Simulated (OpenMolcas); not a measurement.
How basis sets differ on SnSe (SMILES [Se][Sn])

SnSe: 2 atoms, total charge 0, spin state singlet. SMILES: `[Se][Sn]`. Geometry: a GFN2-xTB relaxation, a rough one for these elements and not checked as a minimum.

```csv
atom,x (Å),y (Å),z (Å)
Se,0.0000,0.0000,0.0000
Sn,0.0000,0.0000,2.3383
```

Each level gives the energy change with the Se1–Sn2 bond stretched from 2.338 to 3.508 Å (eV). The values are calculated.

```csv
level,kind,program,value (eV),CPU time (all runs)
HF/ANO-RCC-MB (DKH2) (restricted),Hartree–Fock,OpenMolcas,2.68,10 s
HF/ANO-RCC-VDZ (DKH2) (restricted),Hartree–Fock,OpenMolcas,3.09,12 s
HF/ANO-RCC-VDZP (DKH2) (restricted),Hartree–Fock,OpenMolcas,3.99,17 s
HF/ANO-RCC-VTZP (DKH2) (restricted),Hartree–Fock,OpenMolcas,4.20,43 s
"HF/ANO-RCC-VQZP (DKH2, RICD fitting) (restricted)",Hartree–Fock,OpenMolcas,4.21,1.7 min
```

The first shape isn't each level's own minimum. The values span 2.68 to 4.21 eV. Without the sets that lack polarisation functions the rows with a basis span only 3.99 to 4.21 eV. Times are those of the runs behind each value, whatever else they computed, on shared processors: orders of magnitude only.

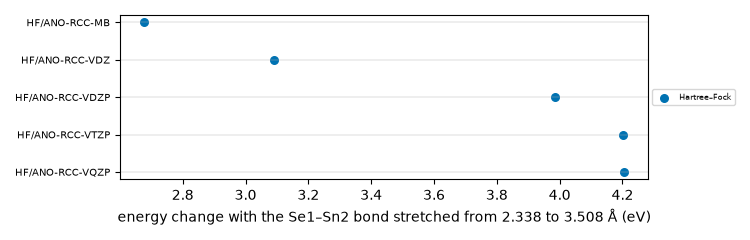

The values of the table, level by level.

Hardware for the timed runs behind this: one thread of Arm Neoverse V1. The hosts were shared with other jobs.
